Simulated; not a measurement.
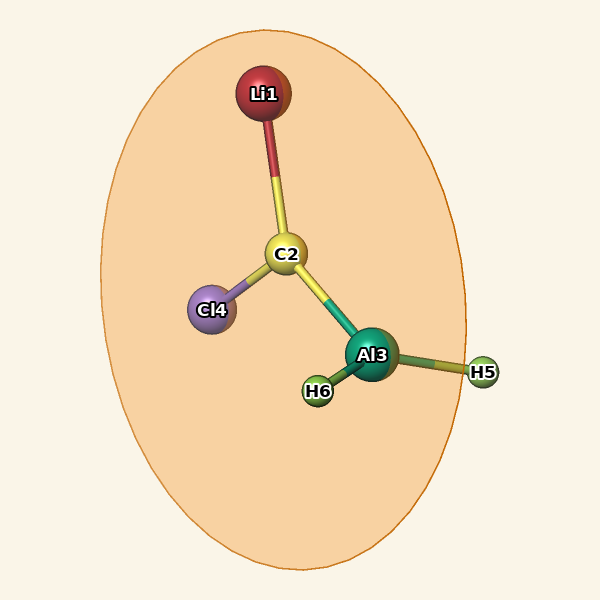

A disc through the centre of mass is drawn in. Atoms fade into the background with distance from the viewer. State: charge +1, singlet. The geometry was computed by an optimisation with PBE0-D4/def2-TZVP. No frequency run is at hand to confirm it as a minimum.

**Is the plane of the disc a mirror plane of the structure?**

Yes. The reflection leaves Li1, C2, Al3, Cl4 in place and moves H5 ↔ H6. The point group is Cs.

Time and hardware: the PBE0-D4/def2-TZVP run behind this (6 atoms in its input) took 13 s (wall time) on 2 threads of Intel Xeon 6975P-C. The host was shared, so the time is rough. The program was a development build.
